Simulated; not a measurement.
This input was run:

```
crystal:
  lattice:
    - [3.4666369997, 0.0, 0.0]
    - [-1.7333184998, 3.0021957074, 0.0]
    - [0.0, 0.0, 5.1083923428]
  atoms:
    - { symbol: P, position: [0.6666666667, 0.3333333333, 0.7085011214] }
    - { symbol: P, position: [0.6666666667, 0.3333333333, 0.2914988786] }
    - { symbol: P, position: [0.0, 0.0, 0.0] }
basis:
  ecutwfc: 420
kpoints:
  mp_grid: { grid: [18, 18, 10] }
  band_path:
    path:
      - [[0.0, 0.0, 0.0], [0.5, 0.0, 0.0], [0.33333333, 0.33333333, 0.0], [0.0, 0.0, 0.0], [0.0, 0.0, 0.5], [0.5, 0.0, 0.5], [0.33333333, 0.33333333, 0.5], [0.0, 0.0, 0.5]]
      - [[0.5, 0.0, 0.5], [0.5, 0.0, 0.0]]
      - [[0.33333333, 0.33333333, 0.5], [0.33333333, 0.33333333, 0.0]]
    npoints: 14
hamiltonian:
  xc: pbe
scf:
  occupations: { method: gaussian, width: 0.1 }
  n_extra_bands: 7
output:
  forces: true
  stress: true
  eigenvalues: true
  populations: true
  dos: { projected: true, de: 0.02, nscf_kmesh: { grid: [22, 22, 12] } }
  bader: true
  write_density: true
  write_potential: true
  elf: true
  volumetric_format: npy
```

Command:
```bash
dft run input.yaml --threads 1 --pin off --max-ram 2560MiB --backend cpu --events-out ev --progress --plain --runs-dir out
```

What will the band structure and density of states look like? The path is Γ–M–K–Γ–A–L–H–A|L–M|H–K.

A metal: 4 bands cross the Fermi level along this path. Bands cross the Fermi level on Γ–M, M–K, K–Γ, Γ–A, L–H, H–A, L–M and H–K, and not on A–L. At Γ the nearest levels lie 0.35 eV below and 1.19 eV above the Fermi level. The density of states at the Fermi level is about 1.4 per eV and cell (mean within 0.25 eV), or 0.46 per atom.

The structure is an invented one, so it need not be a known or stable phase.

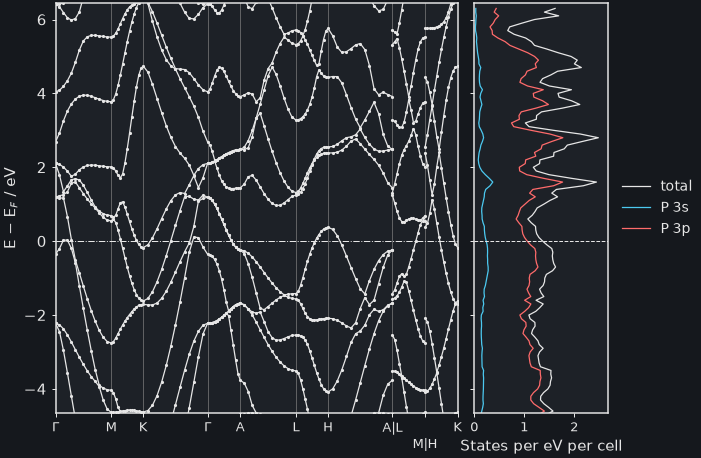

Band structure and density of states. Energies are counted from the Fermi level. The partial curves are projected on Löwdin-orthogonalised atomic shells.

Run time: the PBE single point behind this (3 atoms in its input) took 61 s of wall time on one thread of Arm Neoverse V2, with a peak memory of 0.44 GiB. The host was shared, and the program was a development build.
